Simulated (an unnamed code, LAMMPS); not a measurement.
# Hybrid functionals on regrown after partial melting: SrZrO3, (110) (600 atoms), part 2 of 3

What does exact exchange change in regrown after partial melting: SrZrO3, (110) (600 atoms)?

unnamed code; Kohn-Sham DFT, PBE, PAW (set soft_2), plane waves.

The cell: 120 Sr, 120 Zr and 360 O. The network of bonds at the start is that of the classical potential that made the cell. The Brillouin zone is sampled at Γ only, in a cell whose shortest periodic width is 16 Å.

So far. Step 4 (Functional LDA): Forces differ from the reference by 22 meV/Å r.m.s., 20 % of their size; the pressure by -9.1 GPa and the gap by -0.11 eV.

### Step 5. Functional HSE06, support functions

HSE06 mixes in a quarter of exact exchange at short range, which counters self-interaction, at a higher cost. Besides, the program derives a nominal cutoff of 464 eV for this run, against the reference's 420 and the basis becomes support functions.

This step: Kohn-Sham DFT, HSE06, PAW (set soft_2), localised support functions (medium) (unnamed code).

input.yaml reads:

```yaml
crystal:
  lattice:
    - [16.4, 0.0, 0.0]
    - [0.0, 17.39483, 0.0]
    - [0.0, 0.0, 29.7502]
  atoms:
    [... the 600 atom lines of step 3 ...]
kpoints:
  mp_grid: { grid: [1, 1, 1] }
hamiltonian:
  xc: hse06
scf:
  occupations: { method: gaussian, width: 0.05 }
  eigensolver: { kind: { support_functions: { accuracy: medium } } }
  mixing: { beta: 0.2 }
  max_iter: 150
output:
  forces: true
  stress: true
  populations: true
  dos:
    method: { smearing: { sigma: 0.08 } }
    de: 0.1
    projected: { site_lists: { O: [O], Sr: [Sr], Zr: [Zr] } }
```

Command:

```sh
dft run input.yaml --threads 32 --pin off --max-ram 143360MiB --backend cuda --events-out ev --progress --plain --runs-dir out
```

Numbers of over 12 decimals in the logs are rounded to 6 here.

The log of the run:

```text
Warning: scf.eigensolver.kind.support_functions: disabling space-group detection — the functions' gradient is summed over unrotated k-points, so no spatial operation reduces the k-mesh or symmetrises the density; time reversal is kept, so that k and −k are solved as one point where they differ and the mesh holds both, and exact exchange and, on two spinor components, a DFT+U term hold to it where the run has them: [...]
Warning: basis.ecutwfc = 464 eV, auto-derived: no grid that the accuracy of the support functions lays serves the files at the lower one that their records recommend; a deck with other species or settings can derive another value
settings of this run that can trade accuracy for cost: scf.eigensolver.kind.support_functions [...]
[...]
GPU FFT provider: cuFFT
GPU libraries: cuBLAS 13.8.1, cuFFT 12.4.0, cuSOLVER 12.3.2
[...]
Crystal: 600 atoms, lattice volume = 8486.995 Å³
Basis set: ecut = 464 eV, 192669 PW (Γ), exchange–correlation on 240×250×450 points (8 copies of the dense FFT grid, shifted against one another)
Bands: 2880, of which v1, the nominal top of the filled ones, is band 2400 counted from 1 (2399 counted from 0)
Symmetry: 1 space group operations
k-points: 1
[...]
GPU buffer pool allocated for 3375000 grid points (all kernels)
Eigensolver: Support functions (medium, 96×96×168 points, laid for a spacing of at most 0.183426 Å, radius 4.045180 Å, 1 species' potentials softened for the grid, 3 wholly corrected for its errors in the mean over positions, 3 with the egg-box correction, [...]
[...]
Frozen-core exchange: fock
SCF iter   1: F=—  HF=-1132865.642965 eV  |F-HF|=—  |Δ(HF+E_count)|=         —  Δρ=6.76e-2  dr2=3.75e2  ethr=1.00e-1
[...]
SCF iter  16: F=—  HF=-1133267.984622 eV  |F-HF|=—  |Δ(HF+E_count)|=   3.48e-3  Δρ=1.44e-5  dr2=1.11e-5  ethr=3.65e-10  κ⁻¹=4.5e-6(r=8)
SCF iter  17: F=-1133267.987575 eV  HF=-1133267.987577 eV  |F-HF|=1.90e-6  |Δ(HF+E_count)|=   2.95e-3  Δρ=6.72e-6  dr2=2.80e-6  ethr=2.32e-10
No other occupation of the levels around the gap (5.181 eV) was tried. Of the excitations found among 13 occupied and 13 unoccupied levels over 5.55 eV the one that comes closest to being self-consistent, from an occupied level near O atom 88 (52 % of it band 2398) into an unoccupied one near Zr atom 311 (100 % of it band 2400), [...]
SCF 1 converged in 17 iterations: F = -1133268.044915 eV  dr2 = 2.80e-6
[...]
WARN: the highest levels that this run reads, those above 14.654 eV (absolute, not from the Fermi level), are not checked for states that the support functions miss: one can be lacking among them
output.dos: on the support functions the solved levels are converged up to 4.475 eV from the Fermi level, so that the curves end at 3.982 eV, below the run's highest bands: a larger scf.n_extra_bands or scf.max_iter (beside forces or a stress its default or more) can extend them
SCF converged after 17 iterations
Stability not checked: this state was not tested for a lower state beside it, because the mixer in use, unlike msr1, does not test its closes by its own steps (another_mixer; see scf.mixing.algorithm and scf.lower_state_search)
Free energy (F): -1133268.044915 eV
Frozen-core exchange: fock
[...]
Internal energy: -1133268.044915 eV  (E = F + TS)
E sigma→0 (E₀):  -1133268.044915 eV
Fermi energy:    10.319244 eV
[...]
Σ components = -1133268.044915   (vs F -1133268.044915, Δ=0.00e0)
Long-range exchange: its coarse grid errs by some 9.2e-4 eV a cell, by an estimate without the compensation charges of PAW files and what lies past its reach
--- Forces (eV/Å), atoms counted from 1 ---
[... 600 lines of forces left out ...]
  max |Σ_I F_I| component: 4.26e-2 eV/Å
--- Stress (GPa, compression-positive) ---
       -1.034436      -0.002106      -0.000634
       -0.002106      -2.197855       0.001425
       -0.000634       0.001425      -5.565385
  P = ⅓ Tr σ = -2.9326 GPa (-29.326 kbar)
--- Band table (eV) ---
[... left out ...]
  guard bands above this table: 321 of the run's 2880 bands (output.publish_guard_bands: true publishes all)
--- Löwdin populations: 600 sites ---
  site symbol       q [e]
[... 600 lines, one an atom, left out ...]
  spilling = 0.008415 (of n_electrons = 4800.000000)
```

The job ended after 1.8 min (1 × NVIDIA GB200 with 32 threads of Arm Neoverse V2, shared host; peak memory 8.5 GiB).

That memory is the host's; the program planned up to 49.4 GiB on the GPU.

The program notes that the band table was not solved further than the SCF left it, no search for missed states was made and it switched symmetry off.

Keys that differ from the reference: hamiltonian.xc = "hse06", support_functions.accuracy = "medium", scf.max_iter = 150 and scf.mixing.beta = 0.2.

Forces differ from the reference by 33 meV/Å r.m.s., 29 % of their size; the pressure by -4.1 GPa and the gap by +1.5 eV. It took 1.8 min and 17 cycles; the reference's time can't be set against it, since the two runs asked for unlike analyses.

### Step 6. Functional PBEsol

PBEsol restores the gradient expansion of exchange for slowly varying densities and usually gives shorter bonds in solids than PBE.

This step: Kohn-Sham DFT, PBEsol, PAW (set soft_2), plane waves (unnamed code).

input.yaml, the sections that differ from step 5:

```yaml
hamiltonian:
  xc: pbesol
scf:
  occupations: { method: gaussian, width: 0.05 }
output:
  forces: true
  stress: true
  populations: true
  dos:
    method: { smearing: { sigma: 0.08 } }
    de: 0.1
    projected: { site_lists: { O: [O], Sr: [Sr], Zr: [Zr] } }
  eigenvalues: true
# crystal, kpoints: as in step 5
```

The log of the run:

```text
[...]
GPU FFT provider: cuFFT
GPU libraries: cuBLAS 13.8.1, cuFFT 12.4.0, cuSOLVER 12.3.2
[...]
Crystal: 600 atoms, lattice volume = 8486.995 Å³
Basis set: ecut = 420 eV, 165859 PW (Γ), exchange–correlation on 240×240×400 points (8 copies of the dense FFT grid, shifted against one another)
Bands: 3000, of which v1, the nominal top of the filled ones, is band 2400 counted from 1 (2399 counted from 0)
Symmetry: 1 space group operations
[...]
k-points: 1
[...]
GPU buffer pool allocated for 2880000 grid points (all kernels)
[...]
SCF iter   1: F=—  HF=-1117505.804566 eV  |F-HF|=—  |Δ(HF+E_count)|=         —  Δρ=1.58e-2  dr2=1.83e1  ethr=1.77e-3  ⟨swp⟩=7.0  Hψ=14424  notcnv=0  defer=378
[...]
SCF iter   7: F=—  HF=-1117501.448700 eV  |F-HF|=—  |Δ(HF+E_count)|=   7.53e-7  Δρ=3.67e-6  dr2=8.27e-7  ethr=6.84e-11  ⟨swp⟩=2.0  Hψ=4213  notcnv=0  defer=587
SCF iter   8: F=-1117501.448700 eV  HF=-1117501.448700 eV  |F-HF|=4.66e-10  |Δ(HF+E_count)|=   7.36e-8  Δρ=5.03e-7  dr2=1.26e-8  ethr=2.08e-12  ⟨swp⟩=15.0  Hψ=21017  notcnv=0
SCF 1 converged in 8 iterations: F = -1117501.448700 eV  dr2 = 1.26e-8
[...]
SCF converged after 8 iterations
Free energy (F): -1117501.448700 eV
[...]
Internal energy: -1117501.448700 eV  (E = F + TS)
E sigma→0 (E₀):  -1117501.448700 eV
Fermi energy:    10.416416 eV
[...]
Σ components = -1117501.448700   (vs F -1117501.448700, Δ=0.00e0)
--- Forces (eV/Å), atoms counted from 1 ---
[... 600 lines of forces left out ...]
  max |Σ_I F_I| component: 1.68e-5 eV/Å
--- Stress (GPa, compression-positive) ---
       -1.920348      -0.001892      -0.000800
       -0.001892      -3.190994       0.001467
       -0.000800       0.001467      -6.286048
  P = ⅓ Tr σ = -3.7991 GPa (-37.991 kbar)
--- Band table (eV) ---
[... left out ...]
--- Löwdin populations: 600 sites ---
  site symbol       q [e]
[... 600 lines, one an atom, left out ...]
  spilling = 0.008874 (of n_electrons = 4800.000000)
```

Wall time 15 s (1 × NVIDIA GB200 with 32 threads); peak memory 6 GiB.

That memory is the host's; the program planned up to 51.3 GiB on the GPU.

Forces differ from the reference by 15 meV/Å r.m.s., 13 % of their size; the pressure by -5.0 GPa and the gap by -0.075 eV.

### Step 7. Functional PBE0, support functions

PBE0 mixes in a quarter of exact exchange at all ranges. Besides, the basis becomes support functions.

This step: Kohn-Sham DFT, PBE0, PAW (set soft_2), localised support functions (medium) (unnamed code).

input.yaml, the sections that differ from step 6:

```yaml
hamiltonian:
  xc: pbe0
scf:
  occupations: { method: gaussian, width: 0.05 }
  eigensolver: { kind: { support_functions: { accuracy: medium } } }
  mixing: { beta: 0.2 }
  max_iter: 150
output:
  forces: true
  stress: true
  populations: true
  dos:
    method: { smearing: { sigma: 0.08 } }
    de: 0.1
    projected: { site_lists: { O: [O], Sr: [Sr], Zr: [Zr] } }
# crystal, kpoints: as in step 6
```

The log of the run:

```text
Warning: scf.eigensolver.kind.support_functions: disabling space-group detection — the functions' gradient is summed over unrotated k-points, so no spatial operation reduces the k-mesh or symmetrises the density; time reversal is kept, so that k and −k are solved as one point where they differ and the mesh holds both, and exact exchange and, on two spinor components, a DFT+U term hold to it where the run has them: [...]
Warning: basis.ecutwfc = 464 eV, auto-derived: no grid that the accuracy of the support functions lays serves the files at the lower one that their records recommend; a deck with other species or settings can derive another value
settings of this run that can trade accuracy for cost: scf.eigensolver.kind.support_functions [...]
Engine: dft, aarch64-unknown-linux-gnu
Pseudopotentials: kind: paw
Pseudopotential: Sr, paw, valence charge 10, recommended cutoff 420 eV (normal), Sr.paw
Pseudopotential: Zr, paw, valence charge 12, recommended cutoff 420 eV (normal), Zr.paw
Pseudopotential: O, paw, valence charge 6, recommended cutoff 420 eV (normal), O.paw
[... 6 lines on functional and potentials left out ...]
Error: memory limit exceeded: the `scf loop` phase needs 213.50 GiB against the run's memory maximum of 140.00 GiB; largest carriers: support functions 200.57 GiB, support function tables 6.25 GiB, kept support functions 2.73 GiB, unmodelled-tail allowance 1.12 GiB, GPU driver and libraries 0.83 GiB; [...]
with nothing else changed it takes a maximum of at least 213.50 GiB, with nothing to spare, and 234.85 GiB leaves up to a tenth: --max-ram 234.85GiB where that set the maximum, else more of the term that did, and with no share typed, where 234.85 GiB is over 0.88 of the host's memory or its container's limit, [...]
```

The job ended after 34 s (1 × NVIDIA GB200 with 32 threads; peak memory 7 GiB).

That memory is the host's.

The run ended with an error.

The program's message: “Error: memory limit exceeded: the `scf loop` phase needs 213.50 GiB against the run's memory maximum of 140.00 GiB; largest carriers: support functions 200.57 GiB, support function tables 6.25 GiB, ke …”

The refusal is over memory: the job needs 213.50 GiB where 140.00 GiB were allowed.

### Step 8. Functional PBE0, support functions

After the refusal for memory the run is tried again with basis.xc_grid typed, in the hope of saving memory. Against the reference, the functional becomes PBE0, the basis becomes support functions and the exchange-correlation grid changes.

Edit input.yaml of step 7 so:

```diff
@@ -24 +24,3 @@
     projected: { site_lists: { O: [O], Sr: [Sr], Zr: [Zr] } }
+basis:
+  xc_grid: 1
```

The log of the run:

```text
Warning: scf.eigensolver.kind.support_functions: disabling space-group detection — the functions' gradient is summed over unrotated k-points, so no spatial operation reduces the k-mesh or symmetrises the density; time reversal is kept, so that k and −k are solved as one point where they differ and the mesh holds both, and exact exchange and, on two spinor components, a DFT+U term hold to it where the run has them: [...]
Warning: basis.ecutwfc = 464 eV, auto-derived: no grid that the accuracy of the support functions lays serves the files at the lower one that their records recommend; a deck with other species or settings can derive another value
Warning: support functions under the default level of basis.xc_grid: at basis.xc_grid: 1 exchange and correlation are summed on fewer points, where forces can miss the bounds of the functions' level; take no difference of energies between a run at 1 and one at another level, and run at basis.xc_grid: [...]
settings of this run that can trade accuracy for cost: scf.eigensolver.kind.support_functions [...]
Engine: dft, aarch64-unknown-linux-gnu
Pseudopotentials: kind: paw
Pseudopotential: Sr, paw, valence charge 10, recommended cutoff 420 eV (normal), Sr.paw
Pseudopotential: Zr, paw, valence charge 12, recommended cutoff 420 eV (normal), Zr.paw
Pseudopotential: O, paw, valence charge 6, recommended cutoff 420 eV (normal), O.paw
[... 6 lines on functional and potentials left out ...]
Error: memory limit exceeded: the `scf loop` phase needs 213.03 GiB against the run's memory maximum of 140.00 GiB; largest carriers: support functions 200.57 GiB, support function tables 6.25 GiB, kept support functions 2.73 GiB, unmodelled-tail allowance 1.12 GiB, GPU driver and libraries 0.83 GiB; [...]
with nothing else changed it takes a maximum of at least 213.03 GiB, with nothing to spare, and 234.33 GiB leaves up to a tenth: --max-ram 234.33GiB where that set the maximum, else more of the term that did, and with no share typed, where 234.33 GiB is over 0.88 of the host's memory or its container's limit, [...]
```

It took 33 s on 1 × NVIDIA GB200 with 32 threads; peak memory 7.1 GiB.

That memory is the host's.

The run ended with an error.

The program's message: “Error: memory limit exceeded: the `scf loop` phase needs 213.03 GiB against the run's memory maximum of 140.00 GiB; largest carriers: support functions 200.57 GiB, support function tables 6.25 GiB, ke …”

The refusal is over memory: the job needs 213.03 GiB where 140.00 GiB were allowed.

### Step 9. Another try, on a changed input

A doubtful change is made on purpose, to see how the program answers.

This step: Kohn-Sham DFT, PBE, PAW (set soft_2), plane waves (unnamed code).

input.yaml, the sections that differ from step 8:

```yaml
hamiltonian:
  xc: pbe
scf:
  occupations: { method: gaussian, width: 0.05 }
  max_iter: 2
output:
  forces: true
# crystal, kpoints: as in step 8
# basis: removed
```

The log of the run:

```text
Engine: dft, aarch64-unknown-linux-gnu
Pseudopotentials: kind: paw
Pseudopotential: Sr, paw, valence charge 10, recommended cutoff 420 eV (normal), Sr.paw
Pseudopotential: Zr, paw, valence charge 12, recommended cutoff 420 eV (normal), Zr.paw
Pseudopotential: O, paw, valence charge 6, recommended cutoff 420 eV (normal), O.paw
Functional definition: PBE
  parameter kappa = 0.804
  parameter beta = 0.066725
  exchange = pbe_x(kappa = kappa, mu = beta*pi^2/3)
  correlation = pbe_c(beta = beta)
device memory: the entry about to start is reckoned to put 49.9 GiB on a device that reports 182.5 GiB free
GPU FFT provider: cuFFT
GPU libraries: cuBLAS 13.8.1, cuFFT 12.4.0, cuSOLVER 12.3.2
GPU matrix products: emulated (plane waves: as basis.precision tells), large ones in fixed point in workspaces of 1.00 GiB
Crystal: 600 atoms, lattice volume = 8486.995 Å³
Basis set: ecut = 420 eV, 165859 PW (Γ), exchange–correlation on 240×240×400 points (8 copies of the dense FFT grid, shifted against one another)
Bands: 3000, of which v1, the nominal top of the filled ones, is band 2400 counted from 1 (2399 counted from 0)
Symmetry: 1 space group operations
Space group: P1 (ITA 1), of the structure as read, at distance tolerance 2.0e-4 Å
k-points: 1
Non-local potential: Sr, projectors of the file, l = 0: 3, l = 1: 2, l = 2: 2
Non-local potential: Zr, projectors of the file, l = 0: 3, l = 1: 2, l = 2: 2, l = 3: 2
Non-local potential: O, projectors of the file, l = 0: 2, l = 1: 2, l = 2: 1
PAW form: soft (Blöchl's): semilocal exchange-correlation on the pseudo side does not see the compensation charge
PAW one-centre angular grid: Sr, 110 points (default); XC on 64 Gauss nodes
PAW one-centre angular grid: Zr, 590 points (default); XC on 64 Gauss nodes
PAW one-centre angular grid: O, 110 points (default); XC on 64 Gauss nodes
Initial density: superposition of atomic densities (neutral atoms: chi_scale 0, normalization atom), corrected by the library's trained network
Initial wavefunctions: pseudopotential atomic-orbital guess
GPU buffer pool allocated for 2880000 grid points (all kernels)
GPU transforms: local potential and band sums: pruned to the plane-wave sphere, on 120×120×200
Functional: x = pbe(κ = 0.804, μ = 0.219515), c = pbe(β = 0.066725)
SCF iter   1: F=—  HF=-1132722.497508 eV  |F-HF|=—  |Δ(HF+E_count)|=         —  Δρ=8.63e-4  dr2=2.96e-2  ethr=1.77e-3  ⟨swp⟩=1.0  Hψ=17418  notcnv=0
preconditioner: auto → Resta (q_TF=auto, 2.481 Å⁻¹)  ε∞=3.7  [insulator: Δε(μ)=3.640 eV  Ē_g=16.172 eV  σ=0.050 eV  W_gap=1.00  n_scr=2202 (ndim 8)  ℏωp=26.5 eV  f_vac=0.000  D(μ)=0.00/eV (n_scr^D=0)  ε∞_Penn≈3.7]
SCF iter   2: F=—  HF=-1132722.584142 eV  |F-HF|=—  |Δ(HF+E_count)|=   8.66e-2  Δρ=4.42e-4  dr2=8.29e-3  ethr=6.17e-7  ⟨swp⟩=1.0  Hψ=8451  notcnv=0
Error: did not converge after 2 iterations: dr2 = 8.29e-3 (threshold 1.00e-6), under the density mixer `msr1`, which `scf.mixing.algorithm: auto` chose by the deck's other keys (type `scf.mixing.algorithm: msr1` to keep it); raise `scf.max_iter`, [...]
```

Elapsed: 5.1 s, on 1 × NVIDIA GB200 with 32 threads; peak memory 2.4 GiB.

That memory is the host's; the program planned up to 49.9 GiB on the GPU.

No converged result was reached; the numbers in the log don't describe the system.

The program's message: “Error: did not converge after 2 iterations: dr2 = 8.29e-3 (threshold 1.00e-6), under the density mixer `msr1`, which `scf.mixing.algorithm: auto` chose by the deck's other keys (type `scf.mixing.algor …”

The fault in the input: too few SCF iterations (scf.max_iter = 2). The fix is to allow more cycles.

Runs without a result: functional PBE0, support functions (refused); functional PBE0, support functions (refused).

### Step 10. The ladder side by side

Each row is set against the plane-wave reference (Kohn-Sham DFT, PBE, PAW (set soft_2), plane waves; r.m.s. force component 0.112 eV/Å). Times are for 1 × NVIDIA GB200 with 32 threads of Arm Neoverse V2, shared host. The reference's time includes grids, which some other runs skip.

```csv
run,"Δ force, r.m.s. (meV/Å)",share of r.m.s. force (%),Δ pressure (GPa),Δ gap (eV),cycles,time,host memory (GiB),planned on the GPU (GiB)
reference,-,-,-,-,7,15 s,5.9,51
functional LDA,22.3,19.9,-9.13,-0.108,8,15 s,5.9,51
"functional HSE06, support functions",32.7,29.2,-4.13,1.53,17,1.8 min,8.5,49
functional PBEsol,14.7,13.1,-5.00,-0.0747,8,15 s,6.0,51
```

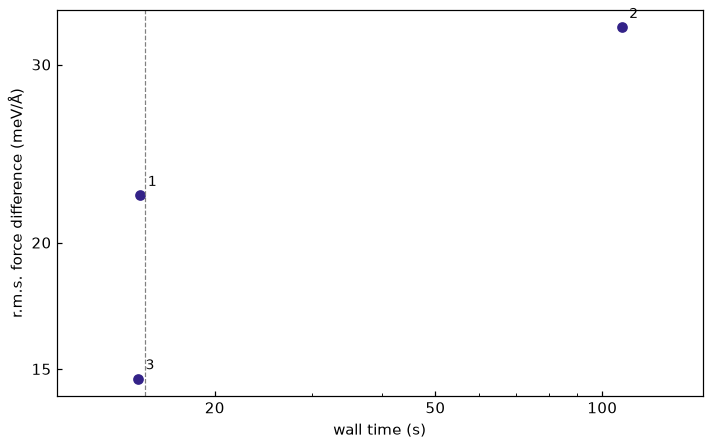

Force difference from the reference against wall time; the dashed line marks the reference's time. Points: 1 functional LDA; 2 functional HSE06, support functions; 3 functional PBEsol.

(Continued in part 3 of 3.)

[Logs are printed without paths, hosts, clocks, repeated set-up lines and the standing remarks that a program may print on its own settings, such as how far it seeks lower states.]

[Hosts, paths, dates, database ids (printed as entryN), source tags and the programs' standing remarks are cut or masked in the printed files.]
